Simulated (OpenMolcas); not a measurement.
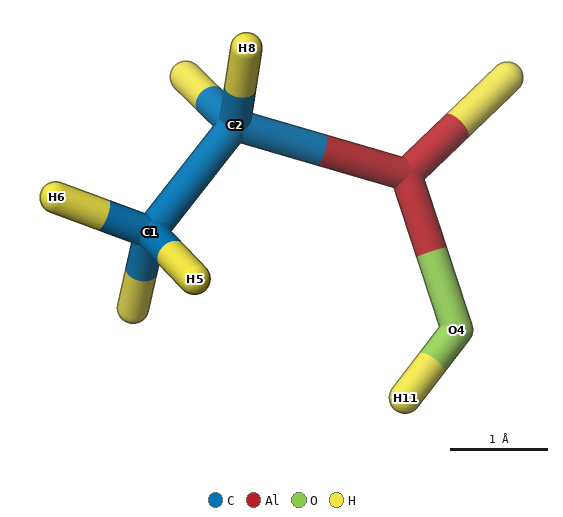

Fig. 1: The structure (stick view, seen at a tilt; atoms are numbered from 1 in the order of the input). Sticks mark near contacts.

## C₂H₇AlO: single-point calculation (part 1 of 3)

- system: C₂H₇AlO
- method: CASSCF/ANO-R1, sfX2C (OpenMolcas 26.06)

The geometry comes from this level: PBE0-D4/def2-TZVP.

Input
```
>>> EXPORT MOLCAS_PRINT=2

&GATEWAY
  Coord=geom.xyz
  Basis=ANO-R0
  Group=NoSym

&SEWARD

&RASSCF
  FileOrb=$CurrDir/step1.LocOrb
  Alter=2
  1 18 20
  1 21 23
  Spin=1
  Nactel=2 0 0
  Inactive=19
  Ras2=2
  OrbListing=Nothing
>>> COPY $Project.RunFile RUNFIL1
>>> COPY $Project.RasOrb INPORB

&GATEWAY
  Coord=geom.xyz
  Basis=ANO-R1
  Group=NoSym
  RICD

&SEWARD
>>> COPY $Project.RunFile RUNFIL2

&EXPBAS

&RASSCF
  FileOrb=$Project.ExpOrb
  Spin=1
  Nactel=2 0 0
  Inactive=19
  Ras2=2
  OrbListing=Nothing
```

File geom.xyz
```
11

C     -1.111600     0.829400     0.106400
C      0.175900     0.388000     0.802000
Al     1.254500    -0.947900    -0.137800
O      0.762600    -1.576800    -1.639300
H     -1.791000    -0.011900    -0.058700
H     -1.662600     1.575000     0.687600
H     -0.910600     1.273300    -0.872900
H     -0.049300    -0.010000     1.800700
H      0.818800     1.256800     0.997900
H      2.622300    -1.522700     0.412400
H     -0.043800    -1.310100    -2.077800
```

Run on 1 thread of Intel Xeon @ 2.50GHz (Skylake/Cascade Lake), 176 GiB of memory available, shared host.

Run as:
```bash
export MOLCAS_MEM=1860
pymolcas step2.inp > step2.log
```

What the program printed
```
--- Start Module: gateway ---

                                              &GATEWAY

                       available to each process: 1.9 GB of memory, 1 thread

++    Symmetry information:
      ---------------------

                    Character Table for C1

                             E
                    a        1  x, y, xy, Rz, z, xz, Ry, yz, Rx, I
--

++    Basis set information:
      ----------------------

      Basis set label: C.ANO-R...2S1P.

      Electronic valence basis set:
      ------------------
      Associated Effective Charge   6.000000 au
      Associated Actual Charge      6.000000 au
      Nuclear Model: Finite nucleus - Gaussian distribution
        Gaussian exponent, Xi/bohr**(-2):  6.80775E+08

      Shell  nPrim  nBasis  Cartesian Spherical Contaminant
         s      12       2        X
         p       7       1        X

      Basis set label: AL.ANO-R...3S2P.

      Electronic valence basis set:
      ------------------
      Associated Effective Charge  13.000000 au
      Associated Actual Charge     13.000000 au
      Nuclear Model: Finite nucleus - Gaussian distribution
        Gaussian exponent, Xi/bohr**(-2):  4.43360E+08

      Shell  nPrim  nBasis  Cartesian Spherical Contaminant
         s      16       3        X
         p      11       2        X

      Basis set label: O.ANO-R...2S1P.

      Electronic valence basis set:
      ------------------
      Associated Effective Charge   8.000000 au
      Associated Actual Charge      8.000000 au
      Nuclear Model: Finite nucleus - Gaussian distribution
        Gaussian exponent, Xi/bohr**(-2):  5.86314E+08

      Shell  nPrim  nBasis  Cartesian Spherical Contaminant
         s      13       2        X
         p       8       1        X

      Basis set label: H.ANO-R...1S.

      Electronic valence basis set:
      ------------------
      Associated Effective Charge   1.000000 au
      Associated Actual Charge      1.000000 au
      Nuclear Model: Finite nucleus - Gaussian distribution
        Gaussian exponent, Xi/bohr**(-2):  2.12482E+09

      Shell  nPrim  nBasis  Cartesian Spherical Contaminant
         s       7       1        X
--

++    Molecular structure info:
      -------------------------

                    ************************************************
                    **** Cartesian Coordinates / bohr, angstrom ****
                    ************************************************

     Center  Label                x              y              z                     x              y              z
        1      C1              -2.100620       1.567339       0.201067             -1.111600       0.829400       0.106400
        2      C2               0.332403       0.733214       1.515560              0.175900       0.388000       0.802000
        3      AL3              2.370661      -1.791271      -0.260404              1.254500      -0.947900      -0.137800
        4      O4               1.441105      -2.979720      -3.097828              0.762600      -1.576800      -1.639300
        5      H5              -3.384499      -0.022488      -0.110927             -1.791000      -0.011900      -0.058700
        6      H6              -3.141859       2.976319       1.299376             -1.662600       1.575000       0.687600
        7      H7              -1.720785       2.406188      -1.649542             -0.910600       1.273300      -0.872900
        8      H8              -0.093163      -0.018897       3.402830             -0.049300      -0.010000       1.800700
        9      H9               1.547308       2.375008       1.885758              0.818800       1.256800       0.997900
       10      H10              4.955429      -2.877486       0.779323              2.622300      -1.522700       0.412400
       11      H11             -0.082770      -2.475730      -3.926473             -0.043800      -1.310100      -2.077800

                    ***************************************
                    *    InterNuclear Distances / bohr    *
                    ***************************************

               1 C1            2 C2            3 AL3           4 O4            5 H5            6 H6
    1 C1       0.000000
    2 C2       2.888469        0.000000
    3 AL3      5.611201        3.698861        0.000000
    4 O4       6.640954        6.024820        3.213636        0.000000
    5 H5       2.067181        4.126973        6.022692        6.399474        0.000000
    6 H6       2.067773        4.141105        7.453235        8.707087        3.322750        0.000000
    7 H7       2.067050        4.127020        6.023977        6.411169        3.321709        3.322742
    8 H8       4.098452        2.075708        4.757208        7.306094        4.814498        4.763442
    9 H9       4.098522        2.075699        4.758341        7.315772        5.835877        4.763791
   10 H10      8.359346        5.911985        2.990304        5.233854        8.859908       10.005176
   11 H11      6.120025        6.331304        4.464064        1.806337        5.610544        8.148150

               7 H7            8 H8            9 H9           10 H10          11 H11
    7 H7       0.000000
    8 H8       5.835808        0.000000
    9 H9       4.814535        3.274666        0.000000
   10 H10      8.853724        6.367307        6.358316        0.000000
   11 H11      5.630332        7.730124        7.743955        6.905749        0.000000

                    *******************************************
                    *    InterNuclear Distances / angstrom    *
                    *******************************************

               1 C1            2 C2            3 AL3           4 O4            5 H5            6 H6
    1 C1       0.000000
    2 C2       1.528512        0.000000
    3 AL3      2.969319        1.957353        0.000000
    4 O4       3.514241        3.188197        1.700583        0.000000
    5 H5       1.093905        2.183900        3.187071        3.386456        0.000000
    6 H6       1.094218        2.191378        3.944082        4.607592        1.758324        0.000000
    7 H7       1.093836        2.183925        3.187751        3.392645        1.757773        1.758319
    8 H8       2.168808        1.098417        2.517406        3.866218        2.547723        2.520705
    9 H9       2.168845        1.098413        2.518005        3.871340        3.088213        2.520889
   10 H10      4.423575        3.128488        1.582401        2.769636        4.688461        5.294511
   11 H11      3.238578        3.350382        2.362281        0.955872        2.968972        4.311815

               7 H7            8 H8            9 H9           10 H10          11 H11
    7 H7       0.000000
    8 H8       3.088176        0.000000
    9 H9       2.547742        1.732878        0.000000
   10 H10      4.685189        3.369434        3.364676        0.000000
   11 H11      2.979443        4.090605        4.097924        3.654365        0.000000

                    **************************************
                    *    Valence Bond Angles / degree    *
                    **************************************
                          Atom centers                 Phi
                      2 C2       1 C1       5 H5       111.70
                      2 C2       1 C1       6 H6       112.28
                      2 C2       1 C1       7 H7       111.71
                      5 H5       1 C1       6 H6       106.95
                      5 H5       1 C1       7 H7       106.92
                      6 H6       1 C1       7 H7       106.95
                      1 C1       2 C2       8 H8       110.23
                      1 C1       2 C2       9 H9       110.23
                      8 H8       2 C2       9 H9       104.15

           ***************************************************************
           *              Valence Dihedral Angles / degree               *
           ***************************************************************
                    Atom centers                       Phi1     Phi2     Theta
           5 H5       1 C1       2 C2       8 H8        111.70   110.23   -62.94
           5 H5       1 C1       2 C2       9 H9        111.70   110.23  -177.36
           6 H6       1 C1       2 C2       8 H8        112.28   110.23    57.20
           6 H6       1 C1       2 C2       9 H9        112.28   110.23   -57.22
           7 H7       1 C1       2 C2       8 H8        111.71   110.23   177.35
           7 H7       1 C1       2 C2       9 H9        111.71   110.23    62.93
--

            Nuclear Potential Energy            154.69780610 au

--- Stop Module: gateway /rc=_RC_ALL_IS_WELL_ ---

--- Start Module: seward ---

                                              &SEWARD

                       available to each process: 1.9 GB of memory, 1 thread

               SEWARD will generate:
                  Multipole Moment integrals up to order  2
                  Kinetic Energy integrals
                  Nuclear Attraction integrals (finite nuclei - Gaussian type)
                  One-Electron Hamiltonian integrals
                  Velocity integrals
                  Relativistic X2C integrals
                  Orbital angular momentum around (  0.8626  -0.8916  -0.4631 )
                  Velocity quadrupole around (  0.8626  -0.8916  -0.4631 )
                  Atomic mean-field integrals
                  Two-Electron Repulsion integrals

                   Integrals are discarded if absolute value <: 1.00E-14
                   Integral cutoff threshold is set to       <: 1.00E-16

            Nuclear Potential Energy            154.69780610 au

      Basis set specifications :
      Symmetry species         a
      Basis functions           31

--- Stop Module: seward /rc=_RC_ALL_IS_WELL_ ---
--- Module seward spent 2 seconds ---

--- Start Module: rasscf ---

                                              &RASSCF

                       available to each process: 1.9 GB of memory, 1 thread

      Header of the ONEINT file:
      --------------------------

      OrdInt status: non-squared

      Cartesian coordinates in angstrom:
      -----------------------------------------------------
      No.  Label        X            Y            Z
      -----------------------------------------------------
       1   C1        -1.11160000   0.82940000   0.10640000
       2   C2         0.17590000   0.38800000   0.80200000
       3   AL3        1.25450000  -0.94790000  -0.13780000
       4   O4         0.76260000  -1.57680000  -1.63930000
       5   H5        -1.79100000  -0.01190000  -0.05870000
       6   H6        -1.66260000   1.57500000   0.68760000
       7   H7        -0.91060000   1.27330000  -0.87290000
       8   H8        -0.04930000  -0.01000000   1.80070000
       9   H9         0.81880000   1.25680000   0.99790000
      10   H10        2.62230000  -1.52270000   0.41240000
      11   H11       -0.04380000  -1.31010000  -2.07780000
      -----------------------------------------------------
      Nuclear repulsion energy =  154.69780610

++    Wave function specifications:
      -----------------------------

      Number of closed shell electrons          38
      Number of electrons in active shells       2
      Max number of holes in RAS1 space          0
      Max nr of electrons in RAS3 space          0
      Number of inactive orbitals               19
      Number of active orbitals                  2
      Number of secondary orbitals              10
      Spin quantum number                      0.0
      State symmetry                             1
--

++    Orbital specifications:
      -----------------------

      Symmetry species                           1
                                                 a
      Frozen orbitals                            0
      Inactive orbitals                         19
      Active orbitals                            2
      RAS1 orbitals                              0
      RAS2 orbitals                              2
      RAS3 orbitals                              0
      Secondary orbitals                        10
      Deleted orbitals                           0
      Number of basis functions                 31
--

++    CI expansion specifications:
      ----------------------------

      Number of CSFs                             3
      Number of spin combinations                3
      Number of determinants                     4
      Number of root(s) required                 1
      Root chosen for geometry opt.              1
      CI root used                               1

      highest root included in the CI            1
      max. size of the explicit Hamiltonian      3
--

++    Optimization specifications:
      ----------------------------

      RASSCF algorithm: Conventional
      Maximum number of macro iterations       200
      Maximum number of SX iterations          100
      Threshold for RASSCF energy            1.000E-08
      Threshold for max MO rotation          1.000E-01
      Threshold for max BLB element          1.000E-04
      Level shift parameter                  5.000E-01
      Make Quasi-Newton update
--

      The MO-coefficients are taken from the file:
      step1.LocOrb
      Title:Localised orbitals

      Total molecular charge    0.00

      Molecular orbitals exchanged:
        In symmetry  1 :  18  20
        In symmetry  1 :  21  23
```

Cost: the OpenMolcas run behind this (11 atoms in its input) needed 15 s on one thread of Intel Xeon Platinum 8259CL (Skylake/Cascade Lake). The machine was shared with other jobs, which can slow a run.
